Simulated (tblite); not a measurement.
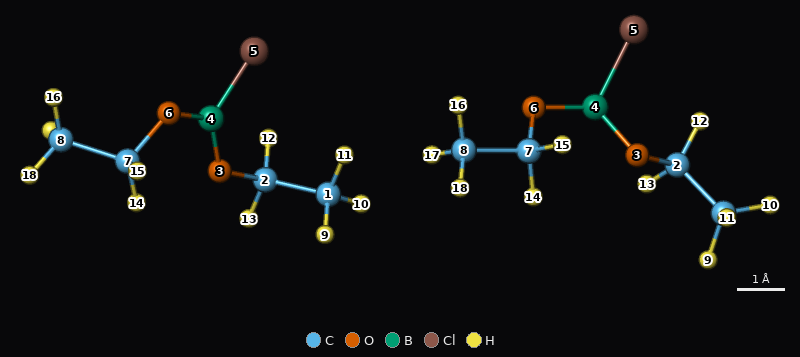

Two geometries of C₄H₁₀BClO₂, drawn at one scale. One is the start of a relaxation, the other its converged end. Style: ball-and-stick. Shown at a tilt.

All numbers below come from tblite 0.8.0, GFN2-xTB geometry optimisation, gas phase. 

Q: Which one is relaxed?

A: The left one is the relaxed one. The atom that moves furthest after the best rigid fit is H11 (1.55 Å). Largest moves by element: H 1.55 Å, O 1.34 Å, Cl 0.85 Å, B 0.84 Å, C 0.55 Å. Some distances before and after: O3–B4 1.474 → 1.343 Å, B4–Cl5 1.878 → 1.756 Å, B4–O6 1.458 → 1.336 Å, C1–C2 1.487 → 1.523 Å. Bond angles that change, for instance: C2–O3–B4 101.8° → 125.2°, B4–O6–C7 112.3° → 124.4°, O3–B4–Cl5 112.2° → 122.3°. Groups turn about C2–O3 by about 95°, O6–C7 by about 65°, C1–C2 by about 45°. Over 176 geometry steps the energy falls by 2.048 eV. The run took 1.3 s on 1 thread of Arm Neoverse V1 (shared host).
